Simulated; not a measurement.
# Atoms in LaAs

LaAs in the cubic space group Pm3̄m, a = 3.686 Å. Cell and atoms were relaxed with PBEsol.

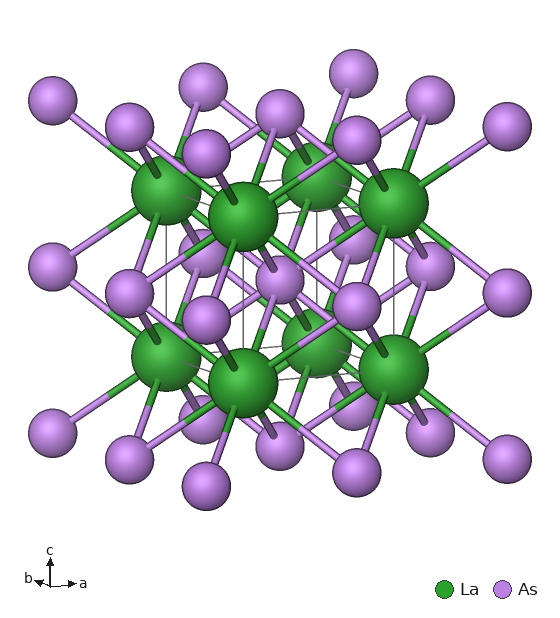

Thin lines mark the conventional cell. Atoms beyond the cell are drawn where they complete the neighbours of those inside.

## Exercises

1. How many As atoms surround each La, and how are they arranged?
2. And seen from As: to which atoms is it bound?
3. Which formula do these two numbers give?

## Answers

1. Eight As, at the corners of a regular cube, 3.19 Å away.
2. To eight La.
3. Each La has 8 bonds to As and each As has 8 to La, so there is 8/8 = 1 As for each La: LaAs.

The structure was constructed for the calculation and doesn't come from an experiment.

Measured cost: 12 s on 2 threads of Arm Neoverse V1, shared host (cell relaxation, PBEsol, LaAs, 2 atoms, k-mesh 12×12×12, cutoff 420 eV).
